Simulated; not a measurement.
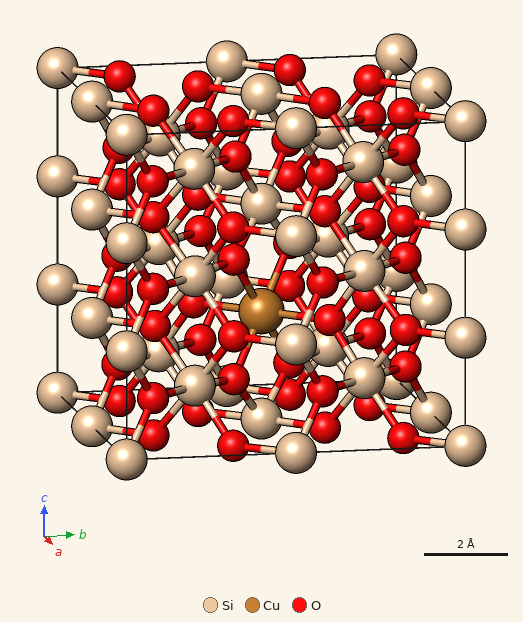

Fig. 1: The structure as given in the input (ball-and-stick view of the cell of the calculation, seen slightly off an axis). Near neighbours in the crystal (not all of them lie inside the picture): Si has 6 O at 1.67 to 1.84 Å; Cu has 6 O at 1.92 to 1.98 Å; O has 3 Si at 1.73 to 1.84 Å; O has 1 Cu at 1.92 to 1.98 Å and 2 Si at 1.67 to 1.71 Å.

# Single-point calculation, with input and output: CuSi23O48 (charge −2) (part 1 of 2)

System: CuSi23O48 (defect cell, 72 atoms in the cell, total charge −2).
Method: DFT, HSE06, PAW, plane waves (unnamed code).

### What the program printed
```
Pseudopotentials: kind: paw
Functional definition: HSE06
  parameter a = 0.25
  parameter omega = 0.11/bohr
  exchange = pbe_x - a*pbe_x_sr(omega) + a*exact_x_sr(omega)
  correlation = pbe_c
Crystal: 72 atoms, lattice volume = 565.470 Å³
Basis set: ecut = 420 eV, 10999 PW (Γ), exchange–correlation on 120×120×108 points (8 copies of the dense FFT grid, shifted against one another)
Bands: 273, of which v1, the nominal top of the filled ones, is band 201 counted from 1 (200 counted from 0)
Symmetry: 1 space group operations
k-points: 1
Non-local potential: Si, projectors of the file, l = 0: 2, l = 1: 2, l = 2: 2
Non-local potential: Cu, projectors of the file, l = 0: 3, l = 1: 2, l = 2: 3, l = 3: 1
Non-local potential: O, projectors of the file, l = 0: 2, l = 1: 2, l = 2: 1
PAW form: soft (Blöchl's): semilocal exchange-correlation on the pseudo side does not see the compensation charge
PAW frozen core: Si, regenerated for the run's functional, and the local potential with it (the file was generated under x = pbe(κ = 0.804, μ = 0.2195149727645171), c = pbe(β = 0.06672455060314922))
PAW frozen core: Cu, regenerated for the run's functional, and the local potential with it (the file was generated under x = pbe(κ = 0.804, μ = 0.2195149727645171), c = pbe(β = 0.06672455060314922))
PAW frozen core: O, regenerated for the run's functional, and the local potential with it (the file was generated under x = pbe(κ = 0.804, μ = 0.2195149727645171), c = pbe(β = 0.06672455060314922))
PAW one-centre angular grid: Si, 110 points (default); XC on 64 Gauss nodes
PAW one-centre angular grid: Cu, 590 points (default); XC on 64 Gauss nodes
PAW one-centre angular grid: O, 110 points (default); XC on 96 Gauss nodes
Initial density: superposition of atomic densities (chi_scale 0.1, normalization cell, long waves kept (reshape's long-wave potential 0.56 eV rms))
Starting moments: Σ|m| = 1 μB on 1 of 72 sites
Initial wavefunctions: pseudopotential atomic-orbital guess
Functional: x = pbe(κ = 0.804, μ = 0.2195149727645171), c = pbe(β = 0.06672455060314922), warm-up for x = pbe(κ = 0.804, μ = 0.2195149727645171) + 0.25 (exact − pbe) at short range (hse, ω = 0.20786987370883472 Å⁻¹), c = pbe(β = 0.06672455060314922); HSE06 as pw.x's `hse` composes it (authors' and Libxc's form: `xc: wpbeh`)
iter 1 solved again at ethr=2.80e-2 eV; its pass at ethr=1.00e-1 eV (dr2=1.12e2 eV) is discarded
SCF iter   1: F=—  HF=-48551.319870 eV  |F-HF|=—  |Δ(HF+E_count)|=         —  Δρ=8.27e-2 (↑6.60e-2 ↓8.27e-2)  dr2=1.11e2  dr2_m=2.15e0  M=0.016 μB ∫|m|=0.070 μB  β_m=0.30  ethr=2.80e-2  ⟨swp⟩=7.0  Hψ=2967  notcnv=0
preconditioner: auto → Kerker (q_TF=auto, 2.576 Å⁻¹)  [metal: Δε(μ)=0.001 eV  Ē_g=19.487 eV  σ=0.010 eV  W_gap=0.02  n_scr=170 (ndim 8)  ℏωp=31.0 eV  f_vac=0.000  D(μ)=49.99/eV (n_scr^D=610)]
spin=Collinear: Kerker preconditioning applied to the charge; magnetization (m = ρ↑ − ρ↓) channel mixes plain (no charge-response kernel on spin).
SCF iter   2: F=—  HF=-48530.729260 eV  |F-HF|=—  |Δ(HF+E_count)|=    2.06e1  Δρ=4.35e-2 (↑4.18e-2 ↓4.35e-2)  dr2=4.20e1  dr2_m=3.90e-1  M=0.956 μB ∫|m|=0.983 μB  β_m=0.30  ethr=2.77e-2  ⟨swp⟩=4.0  Hψ=1153  notcnv=0
preconditioner: auto → none  [insulator: Δε(μ)=0.076 eV  Ē_g=19.036 eV  σ=0.010 eV  W_gap=0.96  n_scr=170 (ndim 8)  ℏωp=31.0 eV  f_vac=0.000  D(μ)=4.30/eV (n_scr^D=18)]
iter 3 solved again at ethr=7.71e-4 eV; its pass at ethr=1.05e-2 eV (dr2=3.09e0 eV) is discarded
SCF iter   3: F=—  HF=-48522.182132 eV  |F-HF|=—  |Δ(HF+E_count)|=    8.55e0  Δρ=2.21e-2 (↑1.81e-2 ↓2.21e-2)  dr2=3.14e0  dr2_m=1.70e-1  M=1.000 μB ∫|m|=1.052 μB  β_m=1.00  ethr=7.71e-4  ⟨swp⟩=9.0  Hψ=2901  notcnv=0  defer=24
SCF iter   4: F=—  HF=-48522.151170 eV  |F-HF|=—  |Δ(HF+E_count)|=   3.10e-2  Δρ=8.86e-3 (↑8.38e-3 ↓8.86e-3)  dr2=8.12e-1  dr2_m=5.57e-3  M=1.000 μB ∫|m|=1.081 μB  β_m=0.30  ethr=7.71e-4  ⟨swp⟩=7.0  Hψ=1547  notcnv=0  defer=6
SCF iter   5: F=—  HF=-48522.345113 eV  |F-HF|=—  |Δ(HF+E_count)|=   1.94e-1  Δρ=1.18e-2 (↑4.01e-3 ↓1.18e-2)  dr2=4.87e-1  dr2_m=1.61e-1  M=1.000 μB ∫|m|=1.060 μB  β_m=1.00  ethr=2.03e-4  ⟨swp⟩=13.0  Hψ=1308  notcnv=1  defer=10
SCF iter   6: F=—  HF=-48522.385971 eV  |F-HF|=—  |Δ(HF+E_count)|=   4.09e-2  Δρ=5.67e-3 (↑4.17e-3 ↓5.67e-3)  dr2=5.92e-2  dr2_m=1.01e-1  M=1.000 μB ∫|m|=1.059 μB  β_m=0.30  ethr=1.21e-4  ⟨swp⟩=13.0  Hψ=1216  notcnv=1  defer=8
SCF iter   7: F=—  HF=-48522.456308 eV  |F-HF|=—  |Δ(HF+E_count)|=   7.03e-2  Δρ=5.16e-3 (↑2.68e-3 ↓5.16e-3)  dr2=2.52e-2  dr2_m=7.39e-2  M=1.000 μB ∫|m|=1.066 μB  β_m=1.00  ethr=1.48e-5  ⟨swp⟩=6.0  Hψ=1374  notcnv=0  defer=14
SCF iter   8: F=—  HF=-48522.487306 eV  |F-HF|=—  |Δ(HF+E_count)|=   3.10e-2  Δρ=2.92e-3 (↑8.23e-4 ↓2.92e-3)  dr2=2.06e-2  dr2_m=1.11e-2  M=1.000 μB ∫|m|=1.082 μB  β_m=1.00  ethr=6.28e-6  ⟨swp⟩=7.0  Hψ=1472  notcnv=0  defer=11
SCF iter   9: F=—  HF=-48522.495199 eV  |F-HF|=—  |Δ(HF+E_count)|=   7.89e-3  Δρ=2.69e-3 (↑1.13e-3 ↓2.69e-3)  dr2=2.39e-2  dr2_m=4.40e-3  M=1.000 μB ∫|m|=1.078 μB  β_m=1.00  ethr=5.14e-6  ⟨swp⟩=12.5  Hψ=1212  notcnv=0  defer=4
SCF iter  10: F=—  HF=-48522.498405 eV  |F-HF|=—  |Δ(HF+E_count)|=   3.21e-3  Δρ=5.06e-3 (↑1.10e-3 ↓5.06e-3)  dr2=3.41e-2  dr2_m=4.71e-2  M=1.000 μB ∫|m|=1.083 μB  β_m=0.30  ethr=5.14e-6  ⟨swp⟩=10.0  Hψ=1273  notcnv=0
SCF iter  11: F=—  HF=-48522.511449 eV  |F-HF|=—  |Δ(HF+E_count)|=   1.30e-2  Δρ=7.58e-3 (↑3.79e-4 ↓7.58e-3)  dr2=9.27e-2  dr2_m=8.19e-2  M=1.000 μB ∫|m|=1.073 μB  β_m=1.00  ethr=5.14e-6  ⟨swp⟩=4.5  Hψ=1075  notcnv=0
SCF iter  12: F=—  HF=-48522.524032 eV  |F-HF|=—  |Δ(HF+E_count)|=   1.26e-2  Δρ=6.83e-3 (↑3.13e-3 ↓6.83e-3)  dr2=1.71e-1  dr2_m=2.12e-2  M=1.000 μB ∫|m|=1.074 μB  β_m=1.00  ethr=5.14e-6  ⟨swp⟩=4.5  Hψ=1164  notcnv=0
SCF iter  13: F=—  HF=-48522.581673 eV  |F-HF|=—  |Δ(HF+E_count)|=   5.76e-2  Δρ=9.10e-3 (↑4.99e-3 ↓9.10e-3)  dr2=3.46e-1  dr2_m=3.37e-2  M=1.000 μB ∫|m|=1.081 μB  β_m=1.00  ethr=5.14e-6  ⟨swp⟩=3.0  Hψ=1023  notcnv=0
SCF iter  14: F=—  HF=-48522.686645 eV  |F-HF|=—  |Δ(HF+E_count)|=   1.05e-1  Δρ=9.93e-3 (↑7.14e-3 ↓9.93e-3)  dr2=5.26e-1  dr2_m=2.20e-2  M=1.000 μB ∫|m|=1.092 μB  β_m=1.00  ethr=5.14e-6  ⟨swp⟩=4.0  Hψ=1043  notcnv=0
SCF iter  15: F=—  HF=-48522.792031 eV  |F-HF|=—  |Δ(HF+E_count)|=   1.05e-1  Δρ=9.79e-3 (↑8.64e-3 ↓9.79e-3)  dr2=6.31e-1  dr2_m=6.21e-3  M=1.000 μB ∫|m|=1.089 μB  β_m=0.30  ethr=5.14e-6  ⟨swp⟩=5.0  Hψ=1042  notcnv=0
Mixer restart at iter 15: flushing history
spin-set hold released at iteration 15 (site moments' squared step at or under half its running peak, from the soft ceiling on): the magnetisation degrees of freedom join the quasi-Newton model from the next iteration; the mixer history was flushed
SCF iter  16: F=—  HF=-48522.467253 eV  |F-HF|=—  |Δ(HF+E_count)|=   3.25e-1  Δρ=5.79e-3 (↑5.79e-3 ↓5.21e-3)  dr2=1.35e-1  dr2_m=5.98e-2  M=1.000 μB ∫|m|=1.063 μB  β_m=0.34  ethr=5.14e-6  ⟨swp⟩=7.0  Hψ=1996  notcnv=0
SCF iter  17: F=—  HF=-48522.419032 eV  |F-HF|=—  |Δ(HF+E_count)|=   4.82e-2  Δρ=8.61e-3 (↑3.97e-3 ↓8.61e-3)  dr2=7.19e-2  dr2_m=1.93e-1  M=1.000 μB ∫|m|=1.073 μB  β_m=0.37  ethr=5.14e-6  ⟨swp⟩=6.0  Hψ=1686  notcnv=0
SCF iter  18: F=—  HF=-48522.450593 eV  |F-HF|=—  |Δ(HF+E_count)|=   3.16e-2  Δρ=4.93e-3 (↑3.22e-3 ↓4.93e-3)  dr2=4.09e-2  dr2_m=6.98e-2  M=1.000 μB ∫|m|=1.067 μB  β_m=0.24  ethr=5.14e-6  ⟨swp⟩=6.0  Hψ=1602  notcnv=0
Initial density: handed on by an earlier stage of this run
Starting moments: Σ|m| = 1 μB on 1 of 72 sites; this step starts from the density that it was given
Initial wavefunctions: those handed on with the density
Functional: x = pbe(κ = 0.804, μ = 0.2195149727645171) + 0.25 (exact − pbe) at short range (hse, ω = 0.20786987370883472 Å⁻¹), c = pbe(β = 0.06672455060314922); HSE06 as pw.x's `hse` composes it (authors' and Libxc's form: `xc: wpbeh`)
Exchange kernel: α = 0.2500, screened, ω = 0.2079 Å⁻¹, Wigner–Seitz truncation, v(0) = 799.1390 eV·Å³, q-mesh 1×1×1, nearest image of the exchange supercell L = 8.04 Å, pair-density grid 45×45×40, without the augmentation charges, whose exchange is taken in its separable form (sized by the pseudopotential files, 60×60×54 at the most), smooth part of the exchange summed in real space on grids 40×48
Frozen-core exchange: fock
preconditioner: auto → none  [insulator: Δε(μ)=3.392 eV  Ē_g=21.221 eV  σ=0.010 eV  W_gap=1.00  n_scr=170 (ndim 8)  ℏωp=31.0 eV  f_vac=0.000  D(μ)=0.00/eV (n_scr^D=0)]
hybrid outer 1: dexx = +2.076e-1 eV, tail = 3.81e-4 eV
preconditioner: auto → none  [insulator: Δε(μ)=3.902 eV  Ē_g=21.203 eV  σ=0.010 eV  W_gap=1.00  n_scr=170 (ndim 8)  ℏωp=31.0 eV  f_vac=0.000  D(μ)=0.00/eV (n_scr^D=0)]
SCF iter   7: F=—  HF=-48531.909010 eV  |F-HF|=—  |Δ(HF+E_count)|=   7.26e-8  Δρ=1.46e-6 (↑7.90e-7 ↓1.46e-6)  dr2=4.10e-8  dr2_m=2.44e-9  M=1.000 μB ∫|m|=1.118 μB  β_m=0.83  ethr=6.56e-12 (applied; sched 6.30e-12)  ⟨swp⟩=8.0  Hψ=1315  notcnv=0  defer=2
SCF iter   8: F=—  HF=-48531.909010 eV  |F-HF|=—  |Δ(HF+E_count)|=   5.11e-8  Δρ=9.37e-7 (↑5.30e-7 ↓9.37e-7)  dr2=1.23e-8  dr2_m=1.13e-9  M=1.000 μB ∫|m|=1.118 μB  β_m=0.87  ethr=6.66e-12 (applied; sched 6.30e-12)  ⟨swp⟩=10.0  Hψ=1283  notcnv=0  defer=1
SCF iter   9: F=—  HF=-48531.909010 eV  |F-HF|=—  |Δ(HF+E_count)|=   5.71e-8  Δρ=6.46e-7 (↑4.38e-7 ↓6.46e-7)  dr2=6.82e-9  dr2_m=3.29e-10  M=1.000 μB ∫|m|=1.118 μB  β_m=0.80  ethr=6.56e-12 (applied; sched 1.52e-12)  ⟨swp⟩=8.0  Hψ=1252  notcnv=0  defer=2
SCF iter  10: F=—  HF=-48531.909010 eV  |F-HF|=—  |Δ(HF+E_count)|=   1.57e-8  Δρ=2.73e-7 (↑2.44e-7 ↓2.73e-7)  dr2=1.36e-9  dr2_m=7.14e-11  M=1.000 μB ∫|m|=1.118 μB  β_m=0.78  ethr=6.66e-12 (applied; sched 1.25e-12)  ⟨swp⟩=6.5  Hψ=1158  notcnv=0  defer=5
SCF iter  11: F=—  HF=-48531.909010 eV  |F-HF|=—  |Δ(HF+E_count)|=   1.05e-9  Δρ=1.63e-7 (↑9.54e-8 ↓1.63e-7)  dr2=3.18e-10  dr2_m=2.41e-11  M=1.000 μB ∫|m|=1.118 μB  β_m=0.83  ethr=1.15e-11 (applied; sched 1.00e-12)  ⟨swp⟩=3.5  Hψ=956  notcnv=0
SCF iter  12: F=-48531.909010 eV  HF=-48531.909010 eV  |F-HF|=2.18e-11  |Δ(HF+E_count)|=  1.75e-10  Δρ=9.44e-8 (↑3.89e-8 ↓9.44e-8)  dr2=9.57e-11  dr2_m=1.14e-11  M=1.000 μB ∫|m|=1.118 μB  ethr=6.56e-12 (applied; sched 1.00e-12)  ⟨swp⟩=3.0  Hψ=952  notcnv=0
SCF 3 converged in 12 iterations: F = -48531.909010 eV  dr2 = 9.57e-11
  Residual-converged pass: ⟨swp⟩=4.0  Hψ=1128  notcnv=0  max |occ|·‖R‖ = 2.4e-7 eV (tolerance 2.7e-7 eV)  dr2=1.07e-10  dr2_m=1.09e-11  dr2_onsite=4.62e-11  max |Δocc| = 0.0e0
  greatest PAW one-centre occupation: 1.000 electrons in one spin orbital (limit 2), on the Cu atom at site 23 (counted from 0), in its partial waves of l = 1
hybrid outer 2: dexx = +1.827e-5 eV, tail = 1.70e-6 eV, Δε = 1.09e-2 eV (about 4.19e-3 eV left of the loop's levels), ΔF = 1.17e-2 eV/Å (tail 3.06e-2)
SCF iter   1: F=—  HF=-48531.909010 eV  |F-HF|=—  |Δ(HF+E_count)|=         —  Δρ=1.76e-6 (↑5.70e-7 ↓1.76e-6)  dr2=2.03e-8  dr2_m=3.83e-9  M=1.000 μB ∫|m|=1.118 μB  β_m=0.30  ethr=2.82e-10  ⟨swp⟩=17.0  Hψ=1477  notcnv=0
preconditioner: auto → none  [insulator: Δε(μ)=3.901 eV  Ē_g=21.203 eV  σ=0.010 eV  W_gap=1.00  n_scr=170 (ndim 8)  ℏωp=31.0 eV  f_vac=0.000  D(μ)=0.00/eV (n_scr^D=0)]
SCF iter   2: F=—  HF=-48531.909010 eV  |F-HF|=—  |Δ(HF+E_count)|=   1.01e-8  Δρ=1.45e-6 (↑4.97e-7 ↓1.45e-6)  dr2=7.29e-9  dr2_m=3.63e-9  M=1.000 μB ∫|m|=1.118 μB  β_m=0.51  ethr=6.66e-12 (applied; sched 4.04e-12)  ⟨swp⟩=4.5  Hψ=1010  notcnv=0  defer=10
SCF iter   3: F=—  HF=-48531.909010 eV  |F-HF|=—  |Δ(HF+E_count)|=   1.86e-9  Δρ=6.01e-7 (↑3.64e-7 ↓6.01e-7)  dr2=1.88e-9  dr2_m=6.34e-10  M=1.000 μB ∫|m|=1.118 μB  β_m=0.68  ethr=6.66e-12 (applied; sched 1.59e-12)  ⟨swp⟩=4.5  Hψ=1006  notcnv=0  defer=10
SCF iter   4: F=—  HF=-48531.909010 eV  |F-HF|=—  |Δ(HF+E_count)|=   1.14e-9  Δρ=5.36e-7 (↑1.08e-7 ↓5.36e-7)  dr2=1.63e-9  dr2_m=3.19e-10  M=1.000 μB ∫|m|=1.118 μB  β_m=0.84  ethr=6.66e-12 (applied; sched 1.00e-12)  ⟨swp⟩=3.0  Hψ=956  notcnv=0
SCF iter   5: F=—  HF=-48531.909010 eV  |F-HF|=—  |Δ(HF+E_count)|=   1.31e-9  Δρ=3.45e-7 (↑1.63e-7 ↓3.45e-7)  dr2=9.57e-10  dr2_m=9.05e-11  M=1.000 μB ∫|m|=1.118 μB  β_m=0.91  ethr=1.15e-11 (applied; sched 1.00e-12)  ⟨swp⟩=3.0  Hψ=955  notcnv=0
SCF iter   6: F=—  HF=-48531.909010 eV  |F-HF|=—  |Δ(HF+E_count)|=  9.24e-10  Δρ=2.11e-7 (↑1.09e-7 ↓2.11e-7)  dr2=5.28e-10  dr2_m=4.09e-11  M=1.000 μB ∫|m|=1.118 μB  β_m=0.87  ethr=6.56e-12 (applied; sched 1.00e-12)  ⟨swp⟩=3.0  Hψ=949  notcnv=0
SCF iter   7: F=—  HF=-48531.909010 eV  |F-HF|=—  |Δ(HF+E_count)|=   1.11e-9  Δρ=1.38e-7 (↑6.31e-8 ↓1.38e-7)  dr2=2.08e-10  dr2_m=2.04e-11  M=1.000 μB ∫|m|=1.118 μB  β_m=0.87  ethr=1.14e-11 (applied; sched 1.00e-12)  ⟨swp⟩=2.5  Hψ=948  notcnv=0
SCF iter   8: F=-48531.909010 eV  HF=-48531.909010 eV  |F-HF|=1.09e-10  |Δ(HF+E_count)|=   1.14e-9  Δρ=9.40e-8 (↑5.38e-8 ↓9.40e-8)  dr2=1.13e-10  dr2_m=6.70e-12  M=1.000 μB ∫|m|=1.118 μB  ethr=6.59e-12 (applied; sched 1.00e-12)  ⟨swp⟩=3.5  Hψ=951  notcnv=0
SCF 4 converged in 8 iterations: F = -48531.909010 eV  dr2 = 1.13e-10
  Residual-converged pass: ⟨swp⟩=3.0  Hψ=1096  notcnv=0  max |occ|·‖R‖ = 2.4e-7 eV (tolerance 2.7e-7 eV)  dr2=1.17e-10  dr2_m=7.43e-12  dr2_onsite=3.41e-11  max |Δocc| = 0.0e0
hybrid outer 3: dexx = +1.244e-7 eV, tail = 5.15e-9 eV, Δε = 5.78e-4 eV (about 3.54e-4 eV left of the loop's levels), ΔF = 3.33e-4 eV/Å (tail 3.50e-4)
NSCF: frozen V_eff on 1 k-points
this state was not tested for a lower state beside it, because the functional holds exact exchange (a hybrid, or Hartree-Fock), whose exchange loop this test does not read (fock_operator); the stability check (scf.self_checks: high) cannot read this state: a pseudopotential is PAW: the check reads norm-conserving sets alone
hybrid SCF converged: 3 outer / 26 inner (+38 warm-up), last move |dexx| = 1.24e-7 eV, tail = 5.15e-9 eV
Magnetization: 1.0000 μB (201.0000 up, 200.0000 down)
Absolute magnetization: 1.1011 μB (∫|ρ↑−ρ↓|, with the PAW one-centre terms)
Spin contamination: 0.0014 ħ² per cell (⟨S²⟩ above its minimum at these occupations)
Per-site moments (μB) at R_I (Å): [(-3.3122169150466993e-6, 0.7266569184586639), (-3.7777775250538056e-5, 0.714111340343159), (-3.313498847996749e-6, 0.7266944404425705), (5.49702145196233e-6, 0.7246811121003838), (-2.6499891748208418e-6, 0.728608436554221), (5.477798539243982e-6, 0.7246611841515925), (5.532078509075412e-6, 0.7246767495321289), (-2.651956014832792e-6, 0.7285836207889433), (5.52720
Free energy (F): -48531.909010 eV
Harris-Foulkes:  -48531.909010 eV  (|F-HF|=1.02e-10)
Internal energy: -48531.909010 eV  (E = F + TS)
E sigma→0 (E₀):  -48531.909010 eV
Fermi energy:    12.628548 eV
--- Per-component energies (eV) ---
  E_band       = -442.334770
  E_kinetic    = 10112.140278
  E_local      = -20827.270928  (includes V_loc(G=0)·N_el)
  E_nonlocal   = 3148.900084
  E_hartree    = 8033.861372
  E_xc         = -4021.308242
  E_vxc        = -4670.376808  (∫ρ·V_xc dr)
  E_exx        = -1220.963683  (= α·E_x^exact, valence–valence)
  E_paw        = -20863.253894  (= ΣΔE_a)
  E_vpaw       = -1831.645025  (= ΣTr[D̂ρ^β])
  E_aug_tail   = 0.121640  (compensation charges beyond the density's cutoff)
  E_ewald      = -22891.271019
  E_core_change = -2.864616  (= ΣΔE_core)
  E_smearing   = -0.000000  (= −TS)
  E_closure    = -0.000002  (closes the sum)
  E_deformation_potential = -38.234113  (in the stress; not in F)
  Σ components = -48531.909010   (vs F -48531.909010, Δ=0.00e0)
```

A run of the HSE06 single point behind this (72 atoms in its input) needed 18 s (wall time) on one NVIDIA GB200 GPU, with 8 threads of Arm Neoverse V2. Command: `dft run in.yaml --threads 8 --pin off --max-ram 118750MiB --runs-dir r --events-out ev --progress --plain --backend cuda --devices 0, --max-vram 170GiB`. The host was shared, so the time is rough. The unnamed code was a development build.
